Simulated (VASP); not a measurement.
# Run report: GaB3As4, geometry relaxation (part 1 of 4)

System: GaB3As4 (Cm, 8 atoms in the cell).
Method: Kohn-Sham DFT of a periodic cell, PBEsol, VASP PAW PBE potentials, recommended, no spin polarisation (VASP 6.6.1).

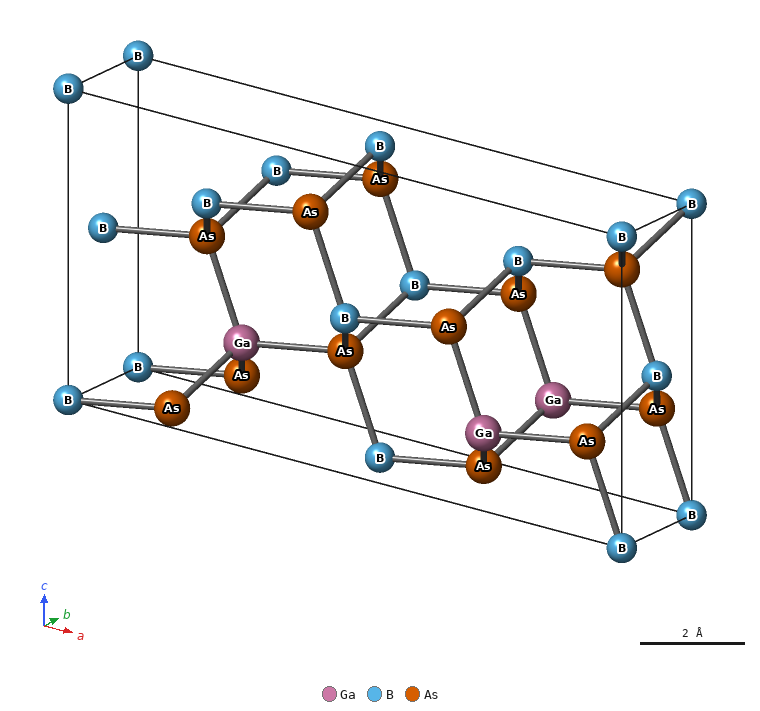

*The structure as given in the input (ball-and-stick view of the cell 2 times as large as that of the calculation, set on its symmetry axes, seen slightly off an axis).*

Near neighbours in the crystal (not all of them lie inside the picture): Ga has 4 As at 2.17 Å; B has 4 As at 2.17 Å; As has 3 B at 2.17 Å and 1 Ga at 2.17 Å; As has 2 B at 2.17 Å and 2 Ga at 2.17 Å; As has 4 B at 2.17 Å.

INCAR
```
ALGO     = Fast           # electronic algorithm
EDIFF    = 1E-6           # SCF threshold, eV
EDIFFG   = -0.01          # ionic threshold
ENCUT    = 200            # plane-wave cutoff, eV
GGA      = PS             # functional
IBRION   = 2              # ionic algorithm
ISIF     = 3              # what is computed and relaxed
ISMEAR   = 0              # smearing method
KPAR     = 2            
LASPH    = True           # aspherical terms in the spheres
LCHARG   = False          # write CHGCAR
LREAL    = False          # projectors in reciprocal space
LWAVE    = False          # write WAVECAR
NELM     = 60             # most SCF steps
NSW      = 40             # ionic steps
PREC     = Accurate       # precision mode
SIGMA    = 0.02           # smearing width, eV
```

KPOINTS
```
k-points
0
Gamma
  7 7 4
```

POSCAR
```
GaB3As4
1.0
    0.0000000000      2.5101477600     -2.5101477600
   -2.5101477600     -5.0202955200     -2.5101477600
   -5.0202955200      2.5101477600      2.5101477600
Ga B As
1 3 4
Direct
    0.7500000000      0.5000000000      0.2500000000
    0.0000000000      0.0000000000      0.0000000000
    0.2500000000      0.5000000000      0.7500000000
    0.5000000000      0.0000000000      0.5000000000
    0.9375000000      0.8750000000      0.3125000000
    0.1875000000      0.3750000000      0.0625000000
    0.4375000000      0.8750000000      0.8125000000
    0.6875000000      0.3750000000      0.5625000000
```

Run as:
```bash
cat potpaw_PBE.64/Ga_d/POTCAR potpaw_PBE.64/B/POTCAR potpaw_PBE.64/As/POTCAR > POTCAR
mpirun -np 2 vasp_std > vasp.out
```

OSZICAR
```
N       E                     dE             d eps       ncg     rms          rms(c)
DAV:   1     0.145483242317E+03    0.14548E+03   -0.11002E+04  3144   0.843E+02
DAV:   2    -0.298663298582E+02   -0.17535E+03   -0.17088E+03  3756   0.219E+02
DAV:   3    -0.431469508165E+02   -0.13281E+02   -0.13116E+02  3882   0.639E+01
DAV:   4    -0.434260009428E+02   -0.27905E+00   -0.27827E+00  4256   0.910E+00
DAV:   5    -0.434311460321E+02   -0.51451E-02   -0.51405E-02  4226   0.106E+00    0.875E+00
RMM:   6    -0.424303148512E+02    0.10008E+01   -0.16243E+00  3992   0.671E+00    0.485E+00
RMM:   7    -0.422379451099E+02    0.19237E+00   -0.12607E+00  3951   0.483E+00    0.130E+00
RMM:   8    -0.422140109923E+02    0.23934E-01   -0.11568E-01  3590   0.193E+00    0.296E-01
RMM:   9    -0.422153861964E+02   -0.13752E-02   -0.20006E-02  4181   0.771E-01    0.926E-02
RMM:  10    -0.422157595810E+02   -0.37338E-03   -0.54851E-03  4249   0.320E-01    0.516E-02
RMM:  11    -0.422158743092E+02   -0.11473E-03   -0.14315E-03  4151   0.156E-01    0.171E-02
RMM:  12    -0.422159230126E+02   -0.48703E-04   -0.68767E-04  4063   0.709E-02    0.131E-02
RMM:  13    -0.422159466060E+02   -0.23593E-04   -0.22972E-04  3796   0.377E-02    0.260E-03
RMM:  14    -0.422159602977E+02   -0.13692E-04   -0.14228E-04  2994   0.198E-02    0.149E-03
RMM:  15    -0.422159664006E+02   -0.61029E-05   -0.60277E-05  2502   0.130E-02    0.648E-04
RMM:  16    -0.422159704020E+02   -0.40014E-05   -0.40716E-05  2208   0.910E-03    0.447E-04
RMM:  17    -0.422159723172E+02   -0.19152E-05   -0.19299E-05  2027   0.636E-03    0.586E-04
RMM:  18    -0.422159737204E+02   -0.14031E-05   -0.13870E-05  1784   0.482E-03    0.996E-04
RMM:  19    -0.422159743801E+02   -0.65970E-06   -0.69192E-06  1509   0.350E-03
   1 F= -.42215974E+02 E0= -.42215974E+02  d E =-.422160E+02
       N       E                     dE             d eps       ncg     rms          rms(c)
DAV:   1    -0.472818079165E+02   -0.50658E+01   -0.14410E+02  4048   0.110E+02    0.139E+01
RMM:   2    -0.442728958126E+02    0.30089E+01   -0.14212E+01  4115   0.281E+01    0.527E+00
RMM:   3    -0.436317552683E+02    0.64114E+00   -0.21851E+00  4177   0.821E+00    0.245E+00
RMM:   4    -0.435685389300E+02    0.63216E-01   -0.35495E-01  4713   0.336E+00    0.216E+00
RMM:   5    -0.435446571842E+02    0.23882E-01   -0.12406E-01  4347   0.202E+00    0.108E+00
RMM:   6    -0.435322970129E+02    0.12360E-01   -0.19234E-02  4115   0.780E-01    0.354E-01
RMM:   7    -0.435345077529E+02   -0.22107E-02   -0.56880E-02  3665   0.894E-01    0.364E-01
RMM:   8    -0.435309700807E+02    0.35377E-02   -0.91544E-03  3548   0.517E-01    0.478E-02
RMM:   9    -0.435311186897E+02   -0.14861E-03   -0.12348E-03  4112   0.182E-01    0.467E-02
RMM:  10    -0.435311427932E+02   -0.24103E-04   -0.46509E-04  4244   0.884E-02    0.401E-02
RMM:  11    -0.435311638270E+02   -0.21034E-04   -0.28910E-04  4036   0.714E-02    0.322E-02
RMM:  12    -0.435312658550E+02   -0.10203E-03   -0.27314E-04  4070   0.662E-02    0.499E-02
RMM:  13    -0.435312041337E+02    0.61721E-04   -0.43471E-05  3782   0.352E-02    0.409E-02
RMM:  14    -0.435311258974E+02    0.78236E-04   -0.19422E-04  3986   0.502E-02    0.139E-02
RMM:  15    -0.435311299801E+02   -0.40827E-05   -0.19600E-05  3209   0.217E-02    0.138E-02
RMM:  16    -0.435311236443E+02    0.63358E-05   -0.25697E-05  3519   0.197E-02    0.766E-03
RMM:  17    -0.435311229557E+02    0.68857E-06   -0.80511E-06  2786   0.149E-02
   2 F= -.43531123E+02 E0= -.43531123E+02  d E =-.131515E+01
       N       E                     dE             d eps       ncg     rms          rms(c)
DAV:   1    -0.440587524850E+02   -0.52763E+00   -0.11083E+01  3708   0.405E+01    0.316E+00
RMM:   2    -0.438424435554E+02    0.21631E+00   -0.87387E-01  4145   0.681E+00    0.154E+00
RMM:   3    -0.437810450479E+02    0.61399E-01   -0.24158E-01  4070   0.325E+00    0.315E-01
RMM:   4    -0.437770120913E+02    0.40330E-02   -0.37089E-02  4201   0.119E+00    0.178E-01
RMM:   5    -0.437764058581E+02    0.60623E-03   -0.65828E-03  4453   0.522E-01    0.865E-02
RMM:   6    -0.437763896564E+02    0.16202E-04   -0.19904E-03  4235   0.285E-01    0.329E-02
RMM:   7    -0.437764168431E+02   -0.27187E-04   -0.48062E-04  4755   0.115E-01    0.140E-02
RMM:   8    -0.437764221941E+02   -0.53510E-05   -0.93996E-05  4154   0.435E-02    0.204E-03
RMM:   9    -0.437764260484E+02   -0.38543E-05   -0.39675E-05  3639   0.227E-02    0.167E-03
RMM:  10    -0.437764273225E+02   -0.12740E-05   -0.13590E-05  2605   0.159E-02    0.115E-03
RMM:  11    -0.437764279844E+02   -0.66192E-06   -0.69510E-06  2253   0.775E-03
   3 F= -.43776428E+02 E0= -.43776428E+02  d E =-.156045E+01
       N       E                     dE             d eps       ncg     rms          rms(c)
DAV:   1    -0.443285475127E+02   -0.55212E+00   -0.30102E+01  3832   0.541E+01    0.443E+00
RMM:   2    -0.440344031987E+02    0.29414E+00   -0.25694E+00  4153   0.117E+01    0.217E+00
RMM:   3    -0.439300224085E+02    0.10438E+00   -0.52297E-01  3959   0.475E+00    0.573E-01
RMM:   4    -0.439258433698E+02    0.41790E-02   -0.10524E-01  4414   0.188E+00    0.231E-01
RMM:   5    -0.439247801351E+02    0.10632E-02   -0.16500E-02  4166   0.870E-01    0.729E-02
RMM:   6    -0.439249500021E+02   -0.16987E-03   -0.56019E-03  4515   0.443E-01    0.328E-02
RMM:   7    -0.439250335609E+02   -0.83559E-04   -0.12586E-03  4483   0.173E-01    0.171E-02
RMM:   8    -0.439250549275E+02   -0.21367E-04   -0.28847E-04  4273   0.668E-02    0.333E-03
RMM:   9    -0.439250663507E+02   -0.11423E-04   -0.11579E-04  3839   0.335E-02    0.250E-03
RMM:  10    -0.439250716112E+02   -0.52606E-05   -0.55216E-05  2636   0.167E-02    0.987E-04
RMM:  11    -0.439250742993E+02   -0.26881E-05   -0.27170E-05  2396   0.110E-02    0.758E-04
RMM:  12    -0.439250757750E+02   -0.14757E-05   -0.16000E-05  2196   0.754E-03    0.293E-04
RMM:  13    -0.439250766021E+02   -0.82707E-06   -0.86486E-06  2095   0.600E-03
   4 F= -.43925077E+02 E0= -.43925076E+02  d E =-.148649E+00
       N       E                     dE             d eps       ncg     rms          rms(c)
DAV:   1    -0.440733562036E+02   -0.14828E+00   -0.44356E+00  3734   0.176E+01    0.183E+00
RMM:   2    -0.440247471157E+02    0.48609E-01   -0.35481E-01  4193   0.432E+00    0.832E-01
RMM:   3    -0.440103727785E+02    0.14374E-01   -0.76202E-02  4083   0.170E+00    0.246E-01
RMM:   4    -0.440098330381E+02    0.53974E-03   -0.13712E-02  4518   0.668E-01    0.176E-01
RMM:   5    -0.440096110033E+02    0.22203E-03   -0.27514E-03  4084   0.352E-01    0.506E-02
RMM:   6    -0.440095414141E+02    0.69589E-04   -0.74066E-04  4173   0.179E-01    0.142E-02
RMM:   7    -0.440095687358E+02   -0.27322E-04   -0.33324E-04  3938   0.102E-01    0.149E-02
RMM:   8    -0.440095643903E+02    0.43455E-05   -0.10143E-04  4141   0.611E-02    0.416E-03
RMM:   9    -0.440095669057E+02   -0.25154E-05   -0.26711E-05  3601   0.239E-02    0.377E-03
RMM:  10    -0.440095676553E+02   -0.74960E-06   -0.70683E-06  2398   0.141E-02
   5 F= -.44009568E+02 E0= -.44009568E+02  d E =-.233140E+00
       N       E                     dE             d eps       ncg     rms          rms(c)
DAV:   1    -0.440687915110E+02   -0.59225E-01   -0.28849E+00  3230   0.107E+01    0.829E-01
RMM:   2    -0.440644814199E+02    0.43101E-02   -0.10305E-01  3596   0.208E+00    0.418E-01
RMM:   3    -0.440607080449E+02    0.37734E-02   -0.25178E-02  4170   0.946E-01    0.128E-01
RMM:   4    -0.440607720091E+02   -0.63964E-04   -0.40072E-03  4222   0.358E-01    0.673E-02
RMM:   5    -0.440607763085E+02   -0.42995E-05   -0.56326E-04  4444   0.139E-01    0.153E-02
RMM:   6    -0.440607930577E+02   -0.16749E-04   -0.18840E-04  4624   0.633E-02    0.805E-03
RMM:   7    -0.440607971742E+02   -0.41165E-05   -0.48472E-05  3984   0.274E-02    0.254E-03
RMM:   8    -0.440607991753E+02   -0.20010E-05   -0.22498E-05  2920   0.164E-02    0.114E-03
RMM:   9    -0.440607999064E+02   -0.73113E-06   -0.82379E-06  2438   0.971E-03
   6 F= -.44060800E+02 E0= -.44060800E+02  d E =-.512323E-01
       N       E                     dE             d eps       ncg     rms          rms(c)
DAV:   1    -0.440633174454E+02   -0.25183E-02   -0.15955E-01  3944   0.253E+00    0.194E-01
RMM:   2    -0.440630167518E+02    0.30069E-03   -0.53614E-03  3583   0.477E-01    0.988E-02
RMM:   3    -0.440628021982E+02    0.21455E-03   -0.14092E-03  4137   0.226E-01    0.280E-02
RMM:   4    -0.440628075283E+02   -0.53301E-05   -0.22107E-04  4209   0.861E-02    0.151E-02
RMM:   5    -0.440628074949E+02    0.33450E-07   -0.29027E-05  4138   0.335E-02    0.373E-03
RMM:   6    -0.440628081513E+02   -0.65646E-06   -0.86740E-06  3148   0.177E-02
   7 F= -.44062808E+02 E0= -.44062808E+02  d E =-.532405E-01
       N       E                     dE             d eps       ncg     rms          rms(c)
DAV:   1    -0.440748993368E+02   -0.12092E-01   -0.14934E+00  3306   0.798E+00    0.574E-01
RMM:   2    -0.440715589883E+02    0.33403E-02   -0.46880E-02  3874   0.149E+00    0.297E-01
RMM:   3    -0.440693403995E+02    0.22186E-02   -0.13075E-02  4270   0.700E-01    0.733E-02
RMM:   4    -0.440693964278E+02   -0.56028E-04   -0.18899E-03  4153   0.268E-01    0.482E-02
RMM:   5    -0.440694042318E+02   -0.78041E-05   -0.32516E-04  4510   0.111E-01    0.193E-02
RMM:   6    -0.440694107033E+02   -0.64715E-05   -0.95448E-05  4281   0.523E-02    0.416E-03
RMM:   7    -0.440694127915E+02   -0.20882E-05   -0.33405E-05  3967   0.262E-02    0.417E-03
RMM:   8    -0.440694133884E+02   -0.59693E-06   -0.10552E-05  2738   0.145E-02    0.852E-04
RMM:   9    -0.440694138736E+02   -0.48523E-06   -0.54716E-06  2251   0.835E-03
   8 F= -.44069414E+02 E0= -.44069414E+02  d E =-.660572E-02
       N       E                     dE             d eps       ncg     rms          rms(c)
DAV:   1    -0.440711426231E+02   -0.17292E-02   -0.12234E-01  3354   0.232E+00    0.163E-01
RMM:   2    -0.440708742788E+02    0.26834E-03   -0.39322E-03  3896   0.434E-01    0.848E-02
RMM:   3    -0.440706845623E+02    0.18972E-03   -0.99642E-04  4153   0.195E-01    0.201E-02
RMM:   4    -0.440706900127E+02   -0.54504E-05   -0.17514E-04  4208   0.792E-02    0.133E-02
RMM:   5    -0.440706899784E+02    0.34368E-07   -0.23302E-05  3908   0.306E-02    0.529E-03
RMM:   6    -0.440706901412E+02   -0.16281E-06   -0.71267E-06  2911   0.170E-02
   9 F= -.44070690E+02 E0= -.44070690E+02  d E =-.788199E-02
       N       E                     dE             d eps       ncg     rms          rms(c)
DAV:   1    -0.440749152895E+02   -0.42253E-02   -0.59146E-01  3390   0.485E+00    0.208E-01
RMM:   2    -0.440748124899E+02    0.10280E-03   -0.10077E-02  4063   0.705E-01    0.979E-02
RMM:   3    -0.440747182034E+02    0.94286E-04   -0.24152E-03  4362   0.296E-01    0.284E-02
RMM:   4    -0.440747218432E+02   -0.36398E-05   -0.29535E-04  4225   0.105E-01    0.200E-02
RMM:   5    -0.440747204216E+02    0.14216E-05   -0.80220E-05  4135   0.601E-02    0.675E-03
RMM:   6    -0.440747214589E+02   -0.10373E-05   -0.27692E-05  3500   0.316E-02    0.283E-03
RMM:   7    -0.440747219335E+02   -0.47463E-06   -0.66179E-06  2565   0.160E-02
  10 F= -.44074722E+02 E0= -.44074722E+02  d E =-.403179E-02
       N       E                     dE             d eps       ncg     rms          rms(c)
DAV:   1    -0.440751993381E+02   -0.47788E-03   -0.11484E-01  4008   0.212E+00    0.911E-02
RMM:   2    -0.440751660187E+02    0.33319E-04   -0.17917E-03  4051   0.291E-01    0.434E-02
RMM:   3    -0.440751400509E+02    0.25968E-04   -0.41204E-04  4187   0.125E-01    0.119E-02
RMM:   4    -0.440751416046E+02   -0.15537E-05   -0.66204E-05  3984   0.498E-02    0.891E-03
RMM:   5    -0.440751410404E+02    0.56419E-06   -0.14705E-05  3150   0.290E-02    0.313E-03
RMM:   6    -0.440751410940E+02   -0.53616E-07   -0.41881E-06  2346   0.150E-02
  11 F= -.44075141E+02 E0= -.44075141E+02  d E =-.445095E-02
       N       E                     dE             d eps       ncg     rms          rms(c)
DAV:   1    -0.440776457562E+02   -0.25047E-02   -0.32333E-01  3502   0.390E+00    0.256E-01
RMM:   2    -0.440769220101E+02    0.72375E-03   -0.99708E-03  4116   0.709E-01    0.119E-01
RMM:   3    -0.440766500088E+02    0.27200E-03   -0.19724E-03  4046   0.280E-01    0.334E-02
RMM:   4    -0.440766533501E+02   -0.33412E-05   -0.42735E-04  4417   0.121E-01    0.239E-02
RMM:   5    -0.440766521298E+02    0.12202E-05   -0.62305E-05  4053   0.550E-02    0.641E-03
RMM:   6    -0.440766528312E+02   -0.70142E-06   -0.20499E-05  3450   0.278E-02    0.285E-03
RMM:   7    -0.440766531968E+02   -0.36557E-06   -0.52895E-06  2460   0.152E-02
  12 F= -.44076653E+02 E0= -.44076653E+02  d E =-.151210E-02
       N       E                     dE             d eps       ncg     rms          rms(c)
DAV:   1    -0.440766653640E+02   -0.12533E-04   -0.12410E-03  4166   0.249E-01    0.159E-02
RMM:   2    -0.440766624696E+02    0.28945E-05   -0.40251E-05  3821   0.443E-02    0.742E-03
RMM:   3    -0.440766609896E+02    0.14800E-05   -0.74568E-06  2677   0.201E-02    0.205E-03
RMM:   4    -0.440766608758E+02    0.11379E-06   -0.18849E-06  1894   0.121E-02
  13 F= -.44076661E+02 E0= -.44076661E+02  d E =-.151978E-02
       N       E                     dE             d eps       ncg     rms          rms(c)
DAV:   1    -0.440772886141E+02   -0.62762E-03   -0.12158E-01  3320   0.229E+00    0.133E-01
RMM:   2    -0.440772231241E+02    0.65490E-04   -0.37674E-03  3995   0.430E-01    0.650E-02
RMM:   3    -0.440771492108E+02    0.73913E-04   -0.77719E-04  4170   0.172E-01    0.191E-02
RMM:   4    -0.440771500451E+02   -0.83426E-06   -0.13369E-04  4408   0.670E-02    0.118E-02
RMM:   5    -0.440771487608E+02    0.12843E-05   -0.21191E-05  3799   0.317E-02    0.216E-03
RMM:   6    -0.440771491760E+02   -0.41527E-06   -0.66790E-06  2665   0.149E-02
  14 F= -.44077149E+02 E0= -.44077149E+02  d E =-.488300E-03
       N       E                     dE             d eps       ncg     rms          rms(c)
DAV:   1    -0.440771878568E+02   -0.39096E-04   -0.50571E-03  3670   0.464E-01    0.274E-02
RMM:   2    -0.440771843299E+02    0.35270E-05   -0.14755E-04  3950   0.835E-02    0.134E-02
RMM:   3    -0.440771814434E+02    0.28865E-05   -0.30821E-05  3783   0.351E-02    0.385E-03
RMM:   4    -0.440771816961E+02   -0.25272E-06   -0.56605E-06  2703   0.194E-02
  15 F= -.44077182E+02 E0= -.44077182E+02  d E =-.520820E-03
       N       E                     dE             d eps       ncg     rms          rms(c)
DAV:   1    -0.440771794934E+02    0.19500E-05   -0.59474E-05  4122   0.524E-02    0.340E-03
RMM:   2    -0.440771793784E+02    0.11503E-06   -0.18452E-06  1887   0.946E-03
  16 F= -.44077179E+02 E0= -.44077179E+02  d E =-.518503E-03
       N       E                     dE             d eps       ncg     rms          rms(c)
DAV:   1    -0.440772761331E+02   -0.96640E-04   -0.11603E-02  3306   0.645E-01    0.411E-02
RMM:   2    -0.440772692747E+02    0.68584E-05   -0.29898E-04  3441   0.116E-01    0.223E-02
RMM:   3    -0.440772582074E+02    0.11067E-04   -0.82051E-05  4033   0.555E-02    0.530E-03
RMM:   4    -0.440772589803E+02   -0.77292E-06   -0.14472E-05  3625   0.251E-02    0.291E-03
RMM:   5    -0.440772589618E+02    0.18503E-07   -0.23915E-06  2096   0.117E-02
  17 F= -.44077259E+02 E0= -.44077259E+02  d E =-.795834E-04
       N       E                     dE             d eps       ncg     rms          rms(c)
DAV:   1    -0.440772594764E+02   -0.49613E-06   -0.75312E-05  4124   0.523E-02    0.339E-03
RMM:   2    -0.440772594260E+02    0.50393E-07   -0.18562E-06  1801   0.876E-03
  18 F= -.44077259E+02 E0= -.44077259E+02  d E =-.800476E-04
       N       E                     dE             d eps       ncg     rms          rms(c)
DAV:   1    -0.440772895747E+02   -0.30098E-04   -0.15796E-03  3374   0.313E-01    0.267E-02
RMM:   2    -0.440772797254E+02    0.98492E-05   -0.86834E-05  4087   0.680E-02    0.129E-02
RMM:   3    -0.440772761245E+02    0.36010E-05   -0.17746E-05  3399   0.274E-02    0.340E-03
RMM:   4    -0.440772762976E+02   -0.17309E-06   -0.43141E-06  2425   0.174E-02
  19 F= -.44077276E+02 E0= -.44077276E+02  d E =-.168715E-04
       N       E                     dE             d eps       ncg     rms          rms(c)
DAV:   1    -0.440772767221E+02   -0.59767E-06   -0.18560E-05  4118   0.343E-02    0.319E-03
RMM:   2    -0.440772765381E+02    0.18403E-06   -0.89377E-07  1722   0.713E-03
  20 F= -.44077277E+02 E0= -.44077277E+02  d E =-.171121E-04
       N       E                     dE             d eps       ncg     rms          rms(c)
DAV:   1    -0.440772947378E+02   -0.18016E-04   -0.14746E-03  3226   0.234E-01    0.782E-03
RMM:   2    -0.440772959834E+02   -0.12457E-05   -0.23738E-05  3639   0.310E-02    0.417E-03
RMM:   3    -0.440772960288E+02   -0.45400E-07   -0.52530E-06  2480   0.148E-02
  21 F= -.44077296E+02 E0= -.44077296E+02  d E =-.194907E-04
```

Time and hardware: the PBEsol cell relaxation behind this (8 atoms in its input) took 2.2 min on 2 MPI ranks of Intel Xeon 6975P-C (Granite Rapids). The host was shared with other jobs.
